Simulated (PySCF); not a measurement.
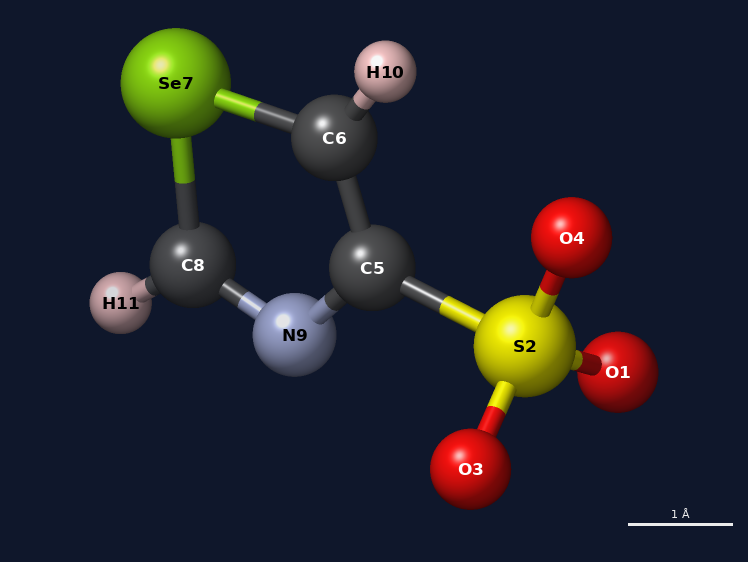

Orthographic view with a scale bar. State: charge −1, singlet. Computed geometry: GFN2-xTB optimisation. No frequency run is at hand to confirm it as a minimum.

Reconstruct the coordinates (Å) as seen: x to the right, y up, z towards the viewer, origin at the mean of the atomic positions.

```xyz
11
C3H2NO3SSe
O    2.40  -1.06  -0.33
S    1.50  -0.81   0.79
O    0.98  -1.99   1.45
O    1.95   0.24   1.70
C    0.03  -0.05   0.00
C   -0.34   1.20   0.33
Se  -1.86   1.73  -0.62
C   -1.70  -0.02  -1.36
N   -0.72  -0.70  -0.91
H    0.16   1.84   1.04
H   -2.40  -0.39  -2.09
```

The calculation behind this (11 atoms in its input) took 46 s on one thread of Arm Neoverse V2, with a peak memory of 1.1 GiB. The host was shared, so the time is rough.
